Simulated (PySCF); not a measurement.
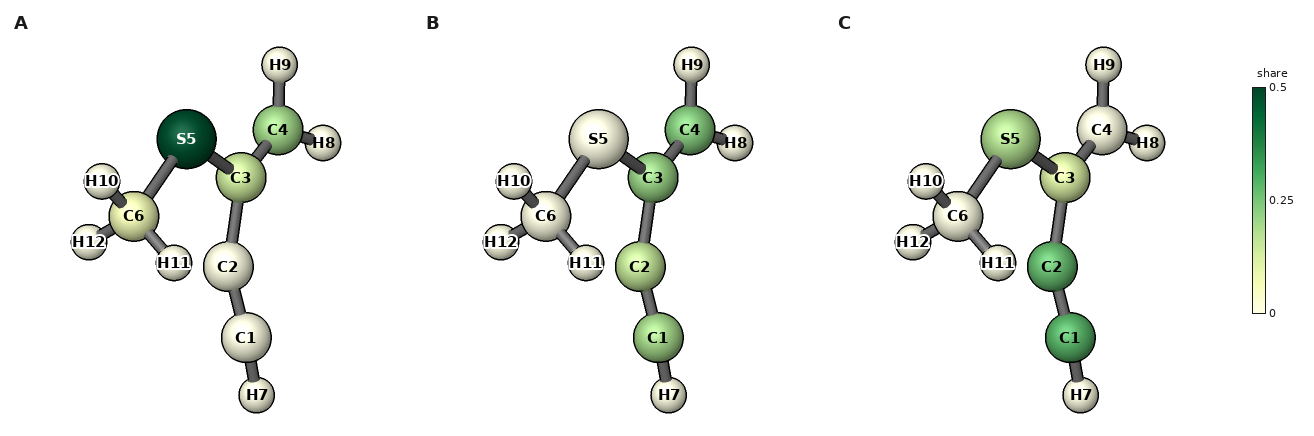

Each panel colours the atoms by their Löwdin share in one orbital (up to four of the largest shares; other atoms are shown as zero). Geometry: a frame of a GFN2-xTB molecular-dynamics simulation, not a minimum. Level of theory: PBE0/def2-SVPD (PySCF 2.14.0).

The panels show the HOMO−1, HOMO, LUMO, in some order. Which is which?

A: HOMO, −6.32 eV; S5 0.48, C4 0.20, C3 0.14, C6 0.07
B: LUMO, −1.10 eV; C4 0.23, C3 0.21, C1 0.19, C2 0.15
C: HOMO−1, −7.87 eV; C1 0.28, C2 0.27, S5 0.18, C3 0.12

Run time: the TDDFT PBE0/def2-SVPD run behind this (12 atoms in its input) took 15 s (wall time) on one thread of Arm Neoverse V1, with a peak memory of 0.76 GiB. The host was shared with other jobs.
